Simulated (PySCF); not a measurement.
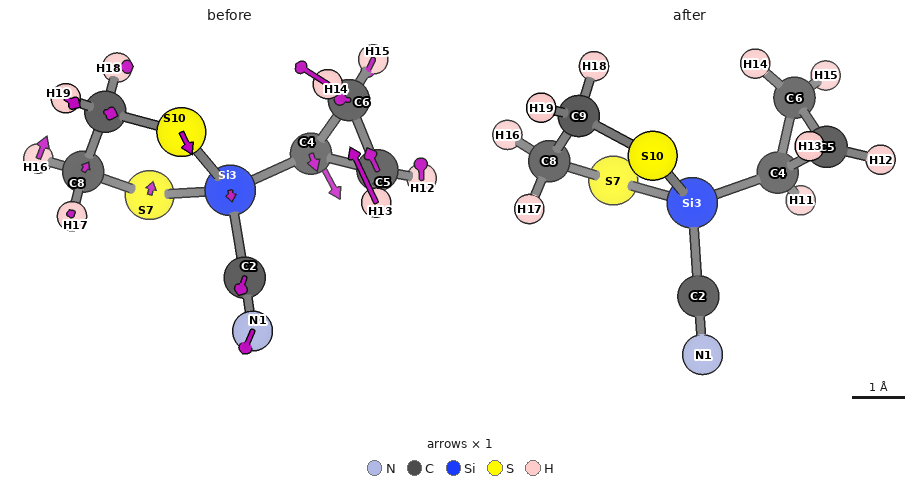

The structure of C6H9NS2Si before (left) and after (right) a relaxation, at one scale. The purple arrows give the displacements, at their true length.

A ball-and-stick model, seen face on.

The start comes from GFN2-xTB.

Theory: PBE0-D3(BJ)/def2-SVP geometry optimisation, gas phase in PySCF 2.14.0, density-fitted response routines. 

Describe what moved and what it gained.

The atom that moves furthest after the best rigid fit is H13 (1.38 Å). Largest moves by element: H 1.38 Å, N 0.90 Å, C 0.69 Å, S 0.53 Å, Si 0.26 Å. Near-neighbour distances that change, for instance: Si3–C4 1.873 → 1.845 Å, N1–C2 1.145 → 1.160 Å, Si3–S7 2.152 → 2.137 Å, Si3–S10 2.157 → 2.144 Å. Bond angles that change, for instance: C2–Si3–C4 111.3° → 107.6°. Among other motions, torsion angles change about Si3–C4 by about 60°. After 16 geometry steps the energy has fallen by 16.0 kJ/mol.

Run time: the PBE0-D3(BJ)/def2-SVP geometry optimisation behind this (19 atoms in its input) took 19 min (wall time) on one thread (processor not recorded).
